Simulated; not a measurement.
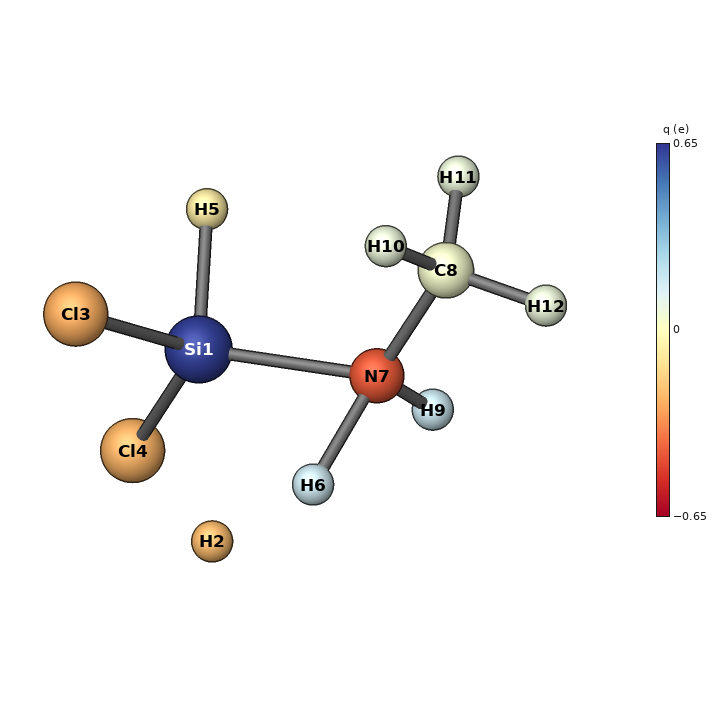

Atoms are coloured by their Mulliken charges. Geometry: start. Properties computed with RKS PBE0-D4/def2-SVP.

Give the Mulliken charges atom by atom.

```
atom  value (e)
 Si1       0.62
  H2      −0.22
 Cl3      −0.25
 Cl4      −0.24
  H5      −0.07
  H6       0.17
  N7      −0.42
  C8       0.03
  H9       0.17
 H10       0.07
 H11       0.07
 H12       0.07
```

Mulliken values depend strongly on the basis set and can even reverse the polarity of a bond.

Run time: a run of the PBE0-D4/def2-SVP calculation behind this (12 atoms in its input) needed 45 s of wall time on 8 threads of Arm Neoverse V2. The host was shared, so the time is rough. The program was a development build.
